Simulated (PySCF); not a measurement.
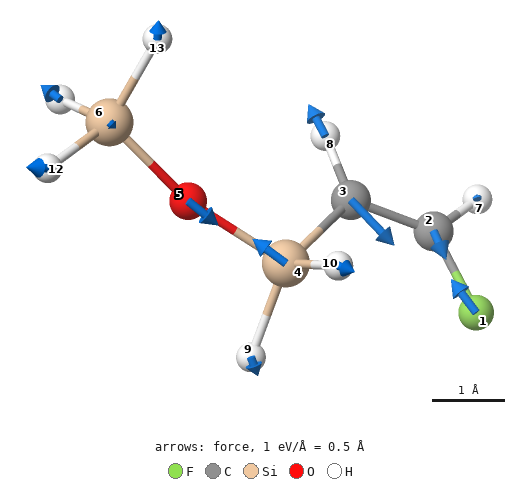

Starting geometry of C$_{2}$H$_{7}$FOSi$_{2}$ with the computed forces as blue arrows. A ball-and-stick model, seen at a tilt.

The start comes from GFN2-xTB. Its atoms were then displaced at random by about 0.01 Å.

Level of theory: PBE0-D3(BJ)/def2-SVP geometry optimisation, gas phase in PySCF 2.14.0, density-fitted response routines. 

### Is this structure relaxed? If not, where do the atoms go?

It isn't relaxed: the largest force vector, on a C atom, is 1.79 eV/Å. The final displacements have little in common with the starting forces (cosine between the two patterns 0.07). The energy falls by 0.205 eV in 14 geometry steps. The largest move after the best rigid fit is that of the F atom, 0.69 Å. Largest moves by element: F 0.69 Å, H 0.63 Å, O 0.37 Å, C 0.24 Å, Si 0.21 Å. Among the contacts that change: O–Si 1.618 → 1.656 Å, H–Si 1.458 → 1.492 Å, C–F 1.366 → 1.332 Å, C–H 1.066 → 1.095 Å. Among the angles between lasting bonds that change: Si–O–Si 166.8° → 145.5°, O–Si–H 105.7° → 109.7°, O–Si–H 105.5° → 109.2°.

The PBE0-D3(BJ)/def2-SVP geometry optimisation behind this (13 atoms in its input) took 1.7 min of wall time on one thread of Arm Neoverse V1, with a peak memory of 0.52 GiB. The host was shared, so the time is rough.
